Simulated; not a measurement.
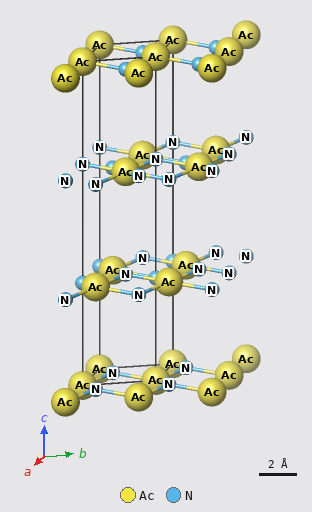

This is the input geometry for a relaxation of a crystal of AcN2 (built on the CdCl2 type) (coarse preliminary run). A ball-and-stick model of the conventional cell (3 times the calculation's cell), repeated 2 × 2 × 1 with one cell outlined, seen slightly off an axis. Lengths and directions refer to the drawn axes.

Case: volume 29.918 Å^3/atom.

Theory: DFT PBEsol, scalar-relativistic, plane waves, PAW.

Input
```yaml
crystal:
  lattice:
    - [2.0776781932, 1.1995480641, 6.0022390439]
    - [-2.0776781932, 1.1995480641, 6.0022390439]
    - [0.0, -2.3990961283, 6.0022390439]
  atoms:
    - { symbol: Ac, position: [0.0, 0.0, 0.0] }
    - { symbol: "N", position: [0.3165231659, 0.3165231659, 0.3165231659] }
    - { symbol: "N", position: [0.6834768341, 0.6834768341, 0.6834768341] }
basis:
  ecutwfc: 600
  ecutrho_ratio: 5
kpoints:
  mp_grid: { grid: [6, 6, 6] }
hamiltonian:
  xc: pbesol
scf:
  occupations: { method: gaussian, width: 0.05 }
output:
  forces: true
  stress: true
  eigenvalues: true
relax:
  f_tol: 0.01
  max_steps: 40
  cell: { stress_tol: 0.1, fix: [volume] }
```

Question: Where does the relaxation end?

Answer: After 1 accepted move (2 points after the start) the energy has fallen by 1.0 meV per cell of the calculation. Largest force component: 0.025 eV/Å at the start, 0.0076 eV/Å at the end. The pressure goes from 0.07 to −0.34 GPa. The SCF was repeated once at an unchanged geometry on a basis and grid sized afresh for the cell, which shifted the energy by less than 0.05 meV per cell of the calculation at most. The largest moves relative to the cell, 0.009 Å, are those of N2 and N3. N3 goes along +c. Ac stays in place. The drawn cell changes at constant volume: a = b 4.155 → 4.166 Å (+0.3 %), c 18.007 → 17.917 Å (−0.5 %). Near-neighbour distances that change, for instance: Ac1–N2 2.418 → 2.425 Å. The space group stays R-3m (No. 166). The run took roughly 80 core-seconds on a shared host.

History of the run:

```csv
step,"E − E(0), meV/atom","largest force component, eV/Å","pressure, GPa",note
0,0.00,0.0248,0.07,
1,-0.34,0.0075,-0.34,
2,-0.34,0.0076,-0.34,"same geometry, new basis"
```

The structure at the end:

```
Ac N
1.0
     2.08289    1.20256    5.97222
    -2.08289    1.20256    5.97222
     0.00000   -2.40512    5.97222
Ac N
1 2
Direct
  0.00000 0.00000 0.00000
  0.31604 0.31604 0.31604
  0.68396 0.68396 0.68396
```
